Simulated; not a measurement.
Frequency calculation, with input and output: CAlClFNO

- system: CAlClFNO
- method: HF/STO-3G, RHF

The geometry was optimised with HF/STO-3G. Figures and captions count atoms from 1; the log counts them from 0 in places.

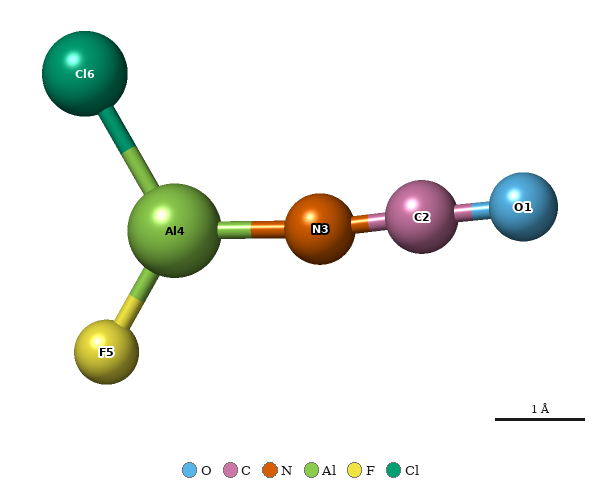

*The structure as given in the input (ball-and-stick view, seen at a tilt; atoms are numbered from 1 in the order of the input). Sticks mark near contacts.*

Bond lengths as drawn: Al–Cl 2.06 Å, Al–F 1.59 Å, Al–N 1.70 Å, C–N 1.20 Å and C–O 1.19 Å.

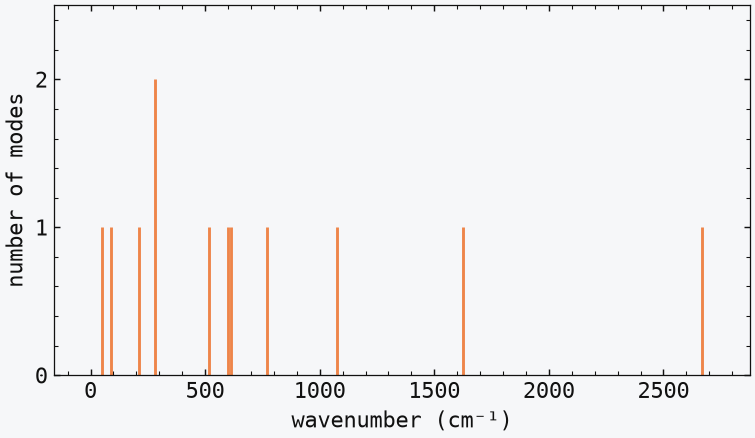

*Harmonic vibrational wavenumbers from the force constants; neighbouring modes closer than 12 cm⁻¹ are counted in one stick.*

12 modes from 51 to 2667 cm⁻¹, none imaginary.

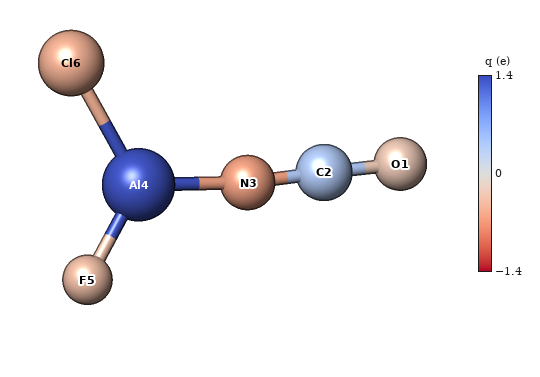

*Mulliken charges, as the colour of each atom (ball-and-stick view, seen at a tilt; atoms are numbered from 1 in the order of the input; Mulliken charges depend strongly on the basis).*

By element: O −0.26, C +0.38, N −0.61, Al +1.33, F −0.36 and Cl −0.49 e.

The input and output of the run follow.

Input file
```yaml
crystal:
  periodic: [false, false, false]
  atoms:
    - {symbol: O, position_ang: [-1.726111, -0.277210, 2.351092]}
    - {symbol: C, position_ang: [-1.016037, -0.230872, 1.394544]}
    - {symbol: "N", position_ang: [-0.300789, -0.206469, 0.434550]}
    - {symbol: Al, position_ang: [0.691546, 0.002336, -0.924697]}
    - {symbol: F, position_ang: [1.374816, -1.246280, -1.639452]}
    - {symbol: Cl, position_ang: [1.018676, 1.894496, -1.662337]}
basis:
  gaussian:
    orbitals: STO-3G
hamiltonian:
  xc: hf
phonons:
  temperatures: {t_min: 298.15, t_max: 298.15, t_step: 1}
```

Command:
```bash
dft run input.yaml --threads 1 --pin off --max-ram 3480MiB --events-out events.jsonl --progress --plain --runs-dir runs
```

The program's output
```
Functional definition: HF
  name "HF"
  exchange = exact_x
  correlation = 0
522 factors; integrals over basis functions are off by at most 1.4e-5 eV
mean field evaluation 1: about -26031.2258 eV, gradient 3.7e1 eV
mean field evaluation 2: about -26031.2628 eV, gradient 3.7e1 eV
mean field evaluation 4: about -26035.6062 eV, gradient 5.2e0 eV
mean field evaluation 8: about -26035.6824 eV, gradient 1.6e-4 eV
mean field -26035.67987598 eV, -956.7935878248 hartree, gradient 3.9e-5 eV, S^2 0.000000; 0 other end points of the search recorded, 0 dependent functions left out
the calculation of the forces begins
reference -26035.67987598 eV, -956.7935878248 hartree; 30, 30 occupied and 8, 8 virtual orbitals, 522 factors
these checks for a lower state are left out or cut short: stability, starts, cluster_reference, orbital_swaps, neighbouring_geometries, increment
522 factors; integrals over basis functions are off by at most 1.4e-5 eV
mean field evaluation 16: about -26035.6797 eV, gradient 3.4e-4 eV
mean field -26035.67974723 eV, -956.7935830931 hartree, gradient 1.3e-6 eV, S^2 0.000000; 0 other end points of the search recorded, 0 dependent functions left out
[... from here on the field's lines of each further geometry are left out, up to the last ...]
the calculation of the forces begins
reference -26035.67986317 eV, -956.7935873537 hartree; 30, 30 occupied and 8, 8 virtual orbitals, 522 factors
these checks for a lower state are left out or cut short: stability, starts, cluster_reference, orbital_swaps, neighbouring_geometries, increment
522 factors; integrals over basis functions are off by at most 1.4e-5 eV
mean field -26035.67986297 eV, -956.7935873464 hartree, gradient 1.3e-6 eV, S^2 0.000000; 0 other end points of the search recorded, 0 dependent functions left out
the calculation of the forces begins
reference -26035.67986297 eV, -956.7935873464 hartree; 30, 30 occupied and 8, 8 virtual orbitals, 522 factors
Total energy: -26035.67987598 eV, -956.7935878248 hartree
Atom 0 at    -1.726111    -0.277210     2.351092 Å, force    -0.000277     0.000757     0.000203 eV/Å
Atom 1 at    -1.016037    -0.230872     1.394544 Å, force     0.000203    -0.000695    -0.000177 eV/Å
Atom 2 at    -0.300789    -0.206469     0.434550 Å, force    -0.000528    -0.000245     0.000853 eV/Å
Atom 3 at     0.691546     0.002336    -0.924697 Å, force     0.000843    -0.000843    -0.000974 eV/Å
Atom 4 at     1.374816    -1.246280    -1.639452 Å, force    -0.000165     0.000751     0.000061 eV/Å
Atom 5 at     1.018676     1.894496    -1.662337 Å, force    -0.000076     0.000274     0.000034 eV/Å
Dipole moment:     0.110056    -0.362876    -0.089493 e Å
Vibrations: 50.52 87.09 212.01 277.71 283.02 518.44 600.24 613.83 771.88 1075.02 1625.09 2667.23 cm⁻¹, zero-point energy 0.544419 eV
```

Results in brief

```tsv
quantity	value
outcome	converged
total energy	−956.793588 hartree
basis functions	38
largest force	0.002 eV/Å
zero-point energy	0.020007 hartree
dipole moment	1.87 D
wavenumbers, lowest and highest	51 and 2667 cm⁻¹
hardware	1 thread of Arm Neoverse V2, 24 GiB of memory available, shared host
wall time	16 s
peak memory	0.087 GiB
```
